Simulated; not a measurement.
# Where the states of glassy 64SiO₂-18MgO-9Li₂O-9K₂O (mol %) lie

Glassy 64SiO₂-18MgO-9Li₂O-9K₂O (mol %). The cell has 155 atoms. It was melted and quenched with a classical force field, then relaxed with the functional used here. Computed with PBE (a plane-wave cutoff of 420 eV and the Γ point alone). The curves show what each element contributes.

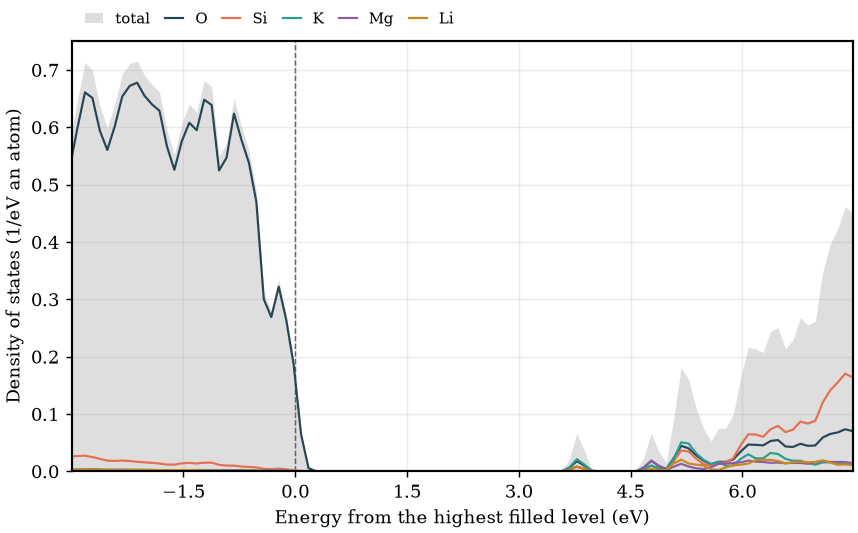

The gap between the highest filled and the lowest empty level is 3.8 eV. Only the Γ point was run; other k-points may narrow this a little. The uppermost 1.5 eV of filled states are almost all O p. The coloured curves come from projections on atomic orbitals, which miss part of the empty states. The lone peak at 3.8 eV is a single level: the Γ point catches only the bottom of that band, and more k-points would fill the empty stretch above it. Gaps from PBE are as a rule too small. Another cell of the same composition would give somewhat different levels, above all at the edges of the gap, where single levels can stand apart from the rest.

Measured cost: 19 s on 4 threads of AMD EPYC 9R45 (Zen 5), shared host (SCF and DOS, PBE, K2Li2Mg2Si7O18, 155 atoms, k-mesh 1×1×1, cutoff 420 eV).
